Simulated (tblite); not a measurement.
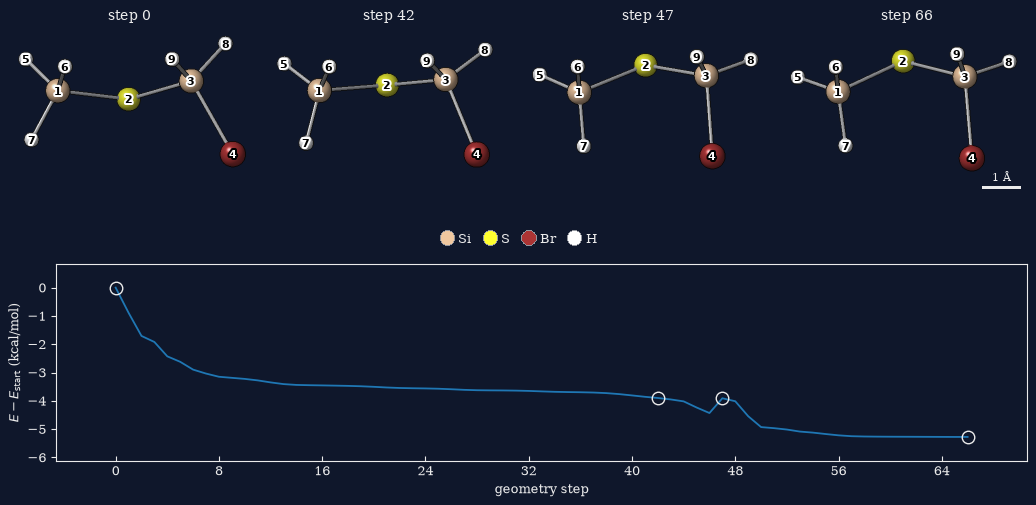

Frames of a relaxation of Si$_{2}$H$_{5}$SBr, marked on the history of the run. The picture is a ball-and-stick view, seen face on.

Theory: GFN2-xTB geometry optimisation, gas phase (tblite). 

What happens along the run?

Answer. The largest moves after the best rigid fit, 1.01 Å, are those of S2 and Br4. By element the largest moves are Br 1.01 Å, S 1.01 Å, H 1.00 Å, Si 0.15 Å. Near-neighbour distances that change, for instance: Si3–Br4 2.255 → 2.214 Å, Si3–H8 1.485 → 1.445 Å, S2–Si3 2.176 → 2.136 Å, Si1–H5 1.485 → 1.450 Å. Bond angles that change, for instance: H5–Si1–H7 105.6° → 114.6°, H8–Si3–H9 108.0° → 116.9°, Br4–Si3–H9 113.1° → 104.6°. Among other motions, groups turn about S2–Si3 by about 55°, Si1–S2 by about 50°. Over 66 geometry steps the energy falls by 5.28 kcal/mol. From step 0 to 42: H7 moves most (0.44 Å), energy −3.90 kcal/mol. From step 42 to 47: Br4 moves most (0.63 Å), energy −0.01 kcal/mol. From step 47 to 66: S2 moves most (0.11 Å), energy −1.37 kcal/mol.

| step | E − E(0), kcal/mol |
| --- | --- |
| 0 | 0.00 |
| 1 | -0.89 |
| 2 | -1.71 |
| 3 | -1.92 |
| 4 | -2.43 |
| 5 | -2.62 |
| 6 | -2.90 |
| 7 | -3.04 |
| 8 | -3.15 |
| 9 | -3.19 |
| 10 | -3.23 |
| 13 | -3.41 |
| 16 | -3.45 |
| 19 | -3.49 |
| 22 | -3.55 |
| 25 | -3.57 |
| 28 | -3.63 |
| 31 | -3.64 |
| 34 | -3.68 |
| 37 | -3.71 |
| 39 | -3.76 |
| 42 | -3.90 |
| 45 | -4.23 |
| 48 | -4.01 |
| 51 | -4.97 |
| 54 | -5.12 |
| 57 | -5.25 |
| 60 | -5.27 |
| 63 | -5.27 |
| 66 | -5.28 |

Cost: the GFN2-xTB geometry optimisation behind this (9 atoms in its input) took 0.42 s (wall time) on one thread of Arm Neoverse V1, with a peak memory of 0.18 GiB. The host was shared with other jobs.
